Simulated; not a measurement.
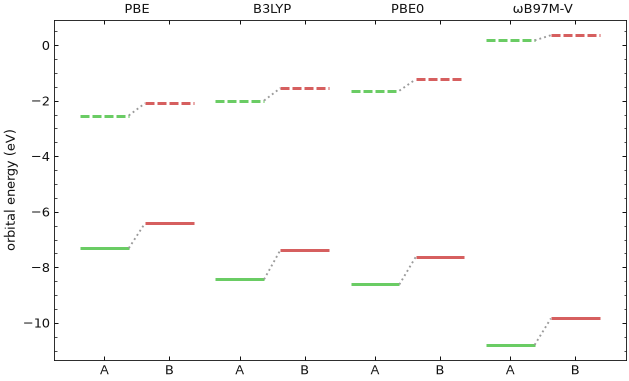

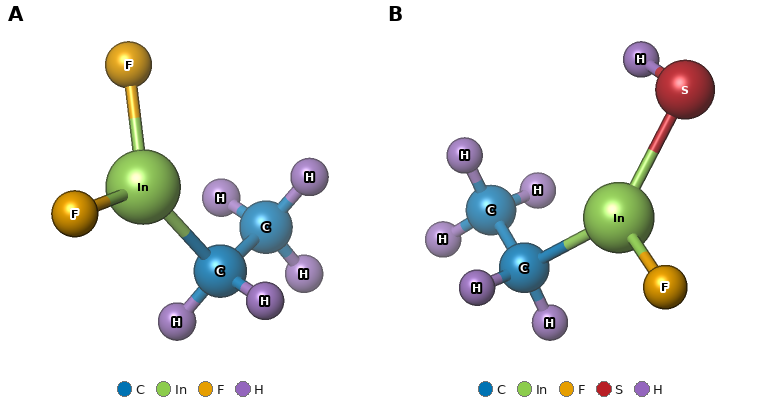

One change: A, C₂H₅F₂In (SMILES C[CH2][In]([F])[F]), becomes B, C₂H₆FInS (SMILES C[CH2][In]([F])[SH]). F on In is replaced by SH. HOMO (solid) and LUMO (dashed) computed in def2-TZVPP at PBE0-D4/def2-TZVP geometries, both minima by their frequencies, gas phase. Empty levels above zero depend strongly on the basis.

### What does the change do to HOMO and LUMO?

PBE: the HOMO rises by 0.90 eV, the LUMO rises by 0.44 eV, and the separation goes from 4.78 to 4.32 eV. B3LYP: the HOMO rises by 1.05 eV, the LUMO rises by 0.45 eV, and the separation goes from 6.44 to 5.84 eV. PBE0: the HOMO rises by 0.98 eV, the LUMO rises by 0.41 eV, and the separation goes from 6.98 to 6.40 eV. ωB97M-V: the HOMO rises by 0.95 eV, the LUMO rises by 0.19 eV, and the separation goes from 10.97 to 10.20 eV.

### Do the functionals agree on the effect?

They agree on the direction for both levels; the HOMO shift lies between 0.90 and 1.05 eV and the LUMO shift between 0.19 and 0.45 eV, while the separations themselves differ by up to 6.2 eV between functionals.

Note: core potentials past krypton; spin-orbit coupling is left out, and with In it can shift these values; one conformer of each flexible molecule.
